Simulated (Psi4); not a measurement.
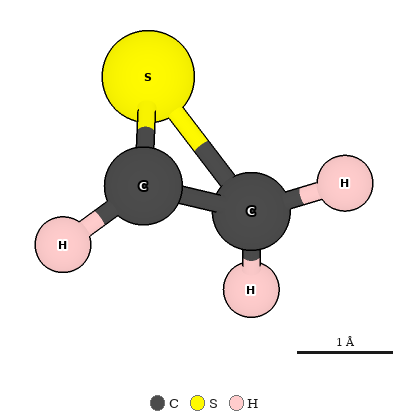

The input geometry (ball-and-stick view, seen at a tilt).

**Single-point calculation of C2H3S**

The run: single-point calculation of C2H3S, multiplicity 2. Method and program: SCAN/6-311++G(3df,3pd), UKS (Psi4 1.11).

The run did not end well. The geometry comes from this level: GFN2-xTB.

Input file (calc.inp):
```
memory 1600 MB

molecule {
  0 2
  C     -0.089520    -0.880900     0.217140
  C      0.242130     0.530400     0.071840
  S     -1.517460     0.038100    -0.024350
  H      0.204900    -1.715360    -0.388420
  H      0.681530     0.929580    -0.838870
  H      0.478420     1.098190     0.962660
  symmetry c1
}

set {
  basis 6-311++G(3df,3pd)
  reference uks
  puream true
  scf_type df
  dft_radial_points 99
  dft_spherical_points 590
  maxiter 150
}

e = energy('scan')
print_variables()
```

Launched with:
```bash
psi4 calc.inp calc.out -n 1
```

What the program printed:
```
Psi4 1.11 release

   => Loading Basis Set <=

    Name: 6-311++G(3DF,3PD)
    Role: ORBITAL
    Keyword: BASIS

         ---------------------------------------------------------
                                   SCF
                              UKS Reference
                        1 Threads,   1525 MiB Core
         ---------------------------------------------------------

  ==> Geometry <==

    Molecular point group: c1
    Full point group: C1

    Geometry (in Angstrom), charge = 0, multiplicity = 2:

       Center              X                  Y                   Z               Mass
    ------------   -----------------  -----------------  -----------------  -----------------
         C            0.678495417992    -0.835591334535     0.176076911653    12.000000000000
         C            1.010145417992     0.575708665465     0.030776911653    12.000000000000
         S           -0.749444582008     0.083408665465    -0.065413088347    31.972071174400
         H            0.972915417992    -1.670051334535    -0.429483088347     1.007825032230
         H            1.449545417992     0.974888665465    -0.879933088347     1.007825032230
         H            1.246435417992     1.143498665465     0.921596911653     1.007825032230

  Running in c1 symmetry.

  Rotational constants: A =      0.85227  B =      0.39490  C =      0.28928 [cm^-1]
  Rotational constants: A =  25550.52532  B =  11838.85389  C =   8672.34247 [MHz]
  Nuclear repulsion =   94.399016000517278

  Charge       = 0
  Multiplicity = 2
  Electrons    = 31
  Nalpha       = 16
  Nbeta        = 15

  ==> Algorithm <==

  SCF Algorithm Type is DF.
  DIIS enabled.
  MOM disabled.
  Fractional occupation disabled.
  Guess Type is SAD.
  Energy threshold   = 1.00e-06
  Density threshold  = 1.00e-06
  Integral threshold = 1.00e-12

  ==> Primary Basis <==

  Basis Set: 6-311++G(3DF,3PD)
    Blend: 6-311++G(3DF,3PD)
    Number of shells: 67
    Number of basis functions: 179
    Number of Cartesian functions: 200
    Spherical Harmonics?: true
    Max angular momentum: 3

  ==> DFT Potential <==

   => LibXC <=

    Version 7.1.2

   => Composite Functional: SCAN <=

    Deriv               =              1
    GGA                 =           TRUE
    Meta                =           TRUE

    Exchange Hybrid     =          FALSE
    MP2 Hybrid          =          FALSE

   => Exchange Functionals <=

    1.0000   XC_MGGA_X_SCAN

   => Correlation Functionals <=

    1.0000   XC_MGGA_C_SCAN

   => LibXC Density Thresholds  <==

    XC_MGGA_C_SCAN:  1.00E-15
    XC_MGGA_X_SCAN:  1.00E-15

   => Molecular Quadrature <=

    Radial Scheme          =       TREUTLER
    Pruning Scheme         =           NONE
    Nuclear Scheme         =       TREUTLER

    Blocking Scheme        =         OCTREE
    BS radius alpha        =              1
    Pruning alpha          =              1
    Radial Points          =             99
    Spherical Points       =            590
    Total Points           =         337341
    Total Blocks           =           2454
    Max Points             =            256
    Max Functions          =            178
    Weights Tolerance      =       1.00E-15

   => Loading Basis Set <=

    Name: (6-311++G(3DF,3PD) AUX)
    Role: JKFIT
    Keyword: DF_BASIS_SCF

  ==> Integral Setup <==

  DFHelper Memory: AOs need 0.125 GiB; user supplied 0.125 GiB.
  SCF_SUBTYPE=INCORE selected. In-core MEM_DF algorithm will be used.
  Using in-core AOs.

  ==> MemDFJK: Density-Fitted J/K Matrices <==

    J tasked:                   Yes
    K tasked:                    No
    wK tasked:                   No
    Memory [MiB]:               128
    Algorithm:                 Core
    Schwarz Cutoff:           1E-12
    Mask sparsity (%):       0.4869
    Fitting Condition:        1E-10

   => Auxiliary Basis Set <=

  Basis Set: (6-311++G(3DF,3PD) AUX)
    Blend: AUG-CC-PVTZ-JKFIT
    Number of shells: 144
    Number of basis functions: 492
    Number of Cartesian functions: 607
    Spherical Harmonics?: true
    Max angular momentum: 4

  Cached 25.0% of DFT collocation blocks in 0.895 [GiB].

  Minimum eigenvalue in the overlap matrix is 6.5223125096E-05.
  Reciprocal condition number of the overlap matrix is 6.3230981891E-06.
    Using symmetric orthogonalization.

  ==> Pre-Iterations <==

  SCF Guess: Superposition of Atomic Densities via on-the-fly atomic UHF (no occupation information).

   -------------------------
    Irrep   Nso     Nmo
   -------------------------
     A        179     179
   -------------------------
    Total     179     179
   -------------------------

  ==> Iterations <==

                           Total Energy        Delta E     RMS |[F,P]|

   @DF-UKS iter SAD:  -475.85568010913460   -4.75856e+02   0.00000e+00
   @DF-UKS iter   1:  -475.54382915340648    3.11851e-01   6.03244e-03 DIIS/ADIIS
   @DF-UKS iter   2:  -472.96571354742849    2.57812e+00   1.15766e-02 DIIS/ADIIS
   @DF-UKS iter   3:  -476.11908560821070   -3.15337e+00   1.27446e-03 DIIS/ADIIS
   @DF-UKS iter   4:  -476.12213033437530   -3.04473e-03   1.30559e-03 DIIS/ADIIS
   @DF-UKS iter   5:  -476.15148020121296   -2.93499e-02   2.80382e-04 DIIS/ADIIS
   @DF-UKS iter   6:  -476.15274998290931   -1.26978e-03   1.54881e-04 DIIS/ADIIS
   @DF-UKS iter   7:  -476.15314753038632   -3.97547e-04   7.73276e-05 DIIS
   @DF-UKS iter   8:  -476.15326509818823   -1.17568e-04   1.89003e-05 DIIS
   @DF-UKS iter   9:  -476.15327290843231   -7.81024e-06   4.49017e-06 DIIS
   @DF-UKS iter  10:  -476.15327364136897   -7.32937e-07   2.18680e-06 DIIS
```

What the run reported:

```csv
quantity,value
outcome,stopped at the time limit
hardware,"1 thread of Intel Xeon @ 2.50GHz (Skylake/Cascade Lake), 189 GiB of memory available, shared host"
wall time,4.4 min
peak memory,1.3 GiB
```

What went wrong:

The run was cut off by its time limit, so the output is incomplete.
